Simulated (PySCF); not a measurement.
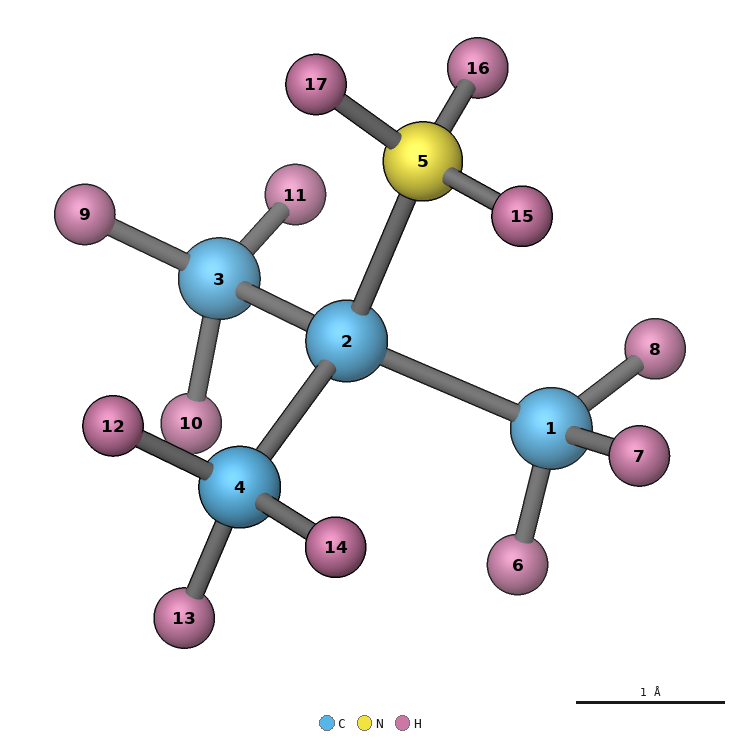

State: charge +1, singlet. Geometry: a frame of a GFN2-xTB molecular-dynamics simulation, not a minimum.

List the bonds and their lengths.

```csv
bond,length (Å),order
C1–C2,1.584,single
C1–H6,1.056,single
C1–H7,1.102,single
C1–H8,1.108,single
C2–C3,1.463,single
C2–C4,1.553,single
C2–N5,1.569,single
C3–H9,1.082,single
C3–H10,1.106,single
C3–H11,1.075,single
C4–H12,1.086,single
C4–H13,1.087,single
C4–H14,1.133,single
N5–H15,0.991,single
N5–H16,1.003,single
N5–H17,1.015,single
```

Cost: the PBE0/pcSseg-1 NMR shielding run behind this (17 atoms in its input) needed 12 s of wall time on one thread of Intel Xeon Platinum 8375C, with a peak memory of 0.77 GiB. The host was shared, so the time is rough.
